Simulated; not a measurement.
# Band structure of 1T-ZrSSe 4 layers

1T-ZrSSe 4 layers, with a = 3.690 Å in the plane. The plot shows bands taken from a PBE calculation by the program (a plane-wave cutoff of 420 eV and 12 × 12 × 1 k-points). Zero is the top of the valence band.

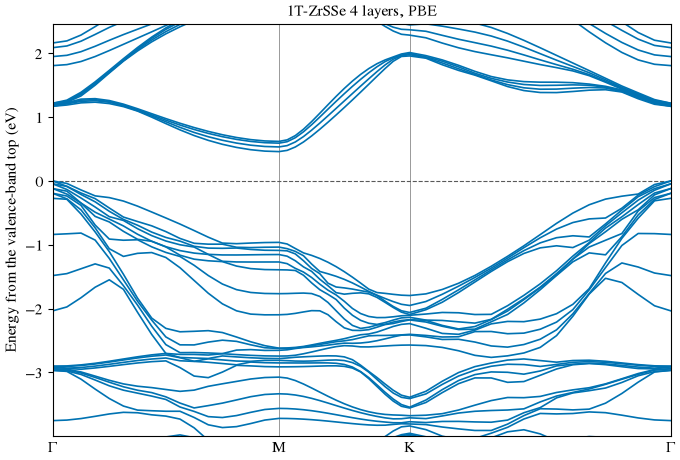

On the lines shown, the highest filled state is at Γ, the lowest empty one at M. The gap between them is 0.46 eV and indirect; the smallest vertical gap is 1.17 eV, at Γ. Gaps from PBE tend to fall short of measured ones, often by a third or more. The run leaves out spin–orbit coupling, which splits some of these bands by up to a few tenths of an eV.

```
point  highest filled (eV)  lowest empty (eV)  difference (eV)
    Γ                 0.00               1.17             1.17
    M                −0.96               0.46             1.42
    K                −1.80               1.96             3.75
```

Cost of the run (SCF, bands and DOS, PBE-D3(BJ), ZrSeS, 12 atoms, k-mesh 12×12×1, cutoff 420 eV): 68 s of wall time on 4 threads of Arm Neoverse V1, shared host.
